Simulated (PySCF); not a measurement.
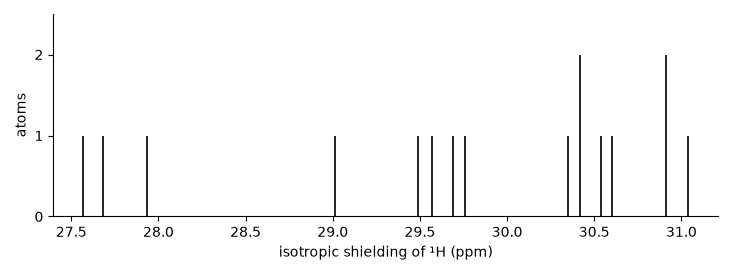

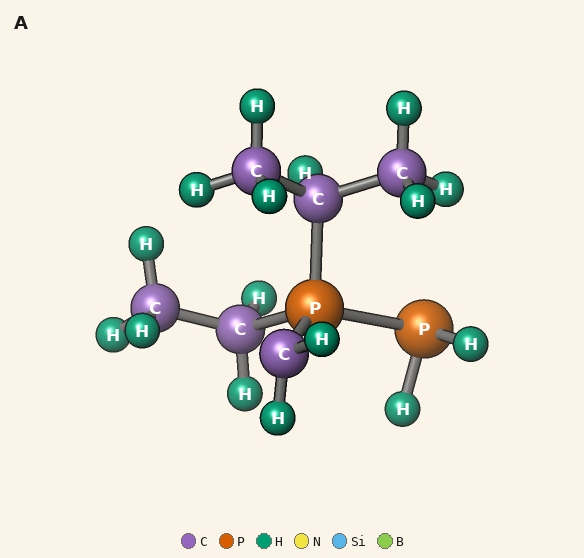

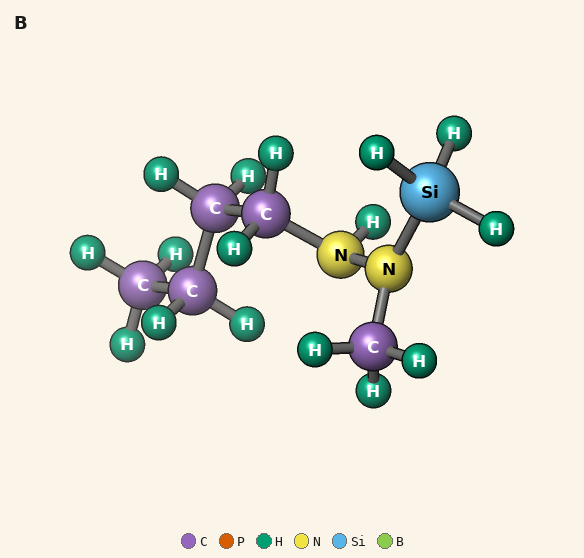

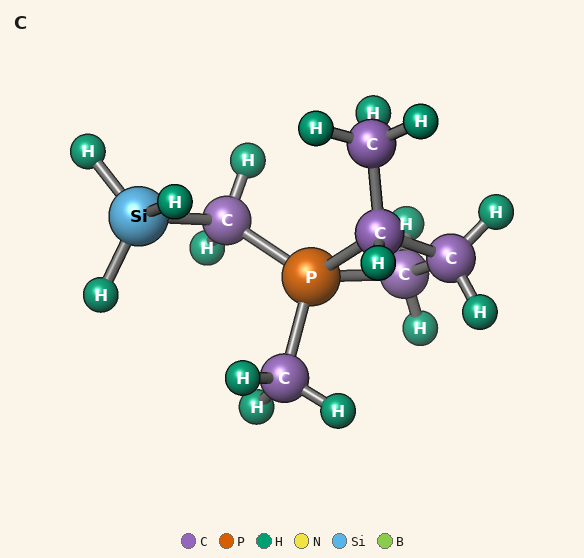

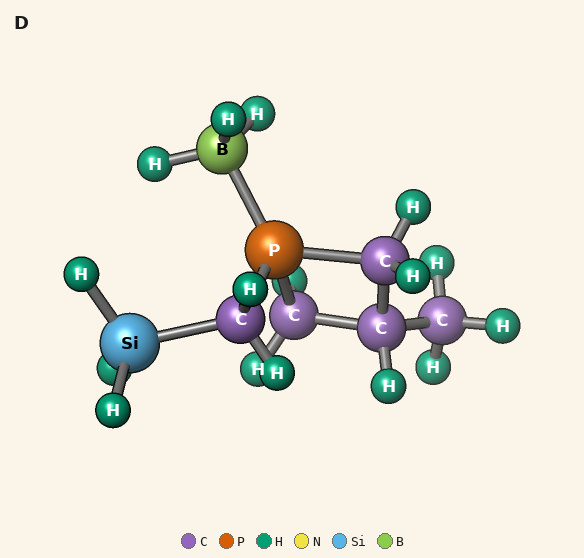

The sticks are computed shieldings of one of the molecules, for one fixed geometry (GFN2-xTB) with near-equal lines merged to their mean. Low shielding means a high chemical shift. Method: GIAO PBE0/pcSseg-1 NMR shielding, non-relativistic, gas phase (PySCF 2.14.0).

Which molecule gives this pattern?

Answer. D, `[BH3-][P@+]1(C[SiH3])C[C@H](C)C1`. Its 16 H atoms give lines at 27.57, 27.68, 27.93, 29.01, 29.49, 29.57, 29.69, 29.76, 30.35, 30.42 (2 atoms), 30.54, 30.60, 30.91 (2 atoms), 31.04 ppm.

The geometry is semi-empirical. Around B, P, Si such bond lengths and angles can be off by a tenth of an ångström or more and by several degrees, and values that hang on the shape move with them.

Timing: 4 timed runs behind this (PBE0/pcSseg-1 NMR shielding; inputs of 24 atoms) took 2.2 to 3.2 min of wall time each, on one thread (processor not recorded).
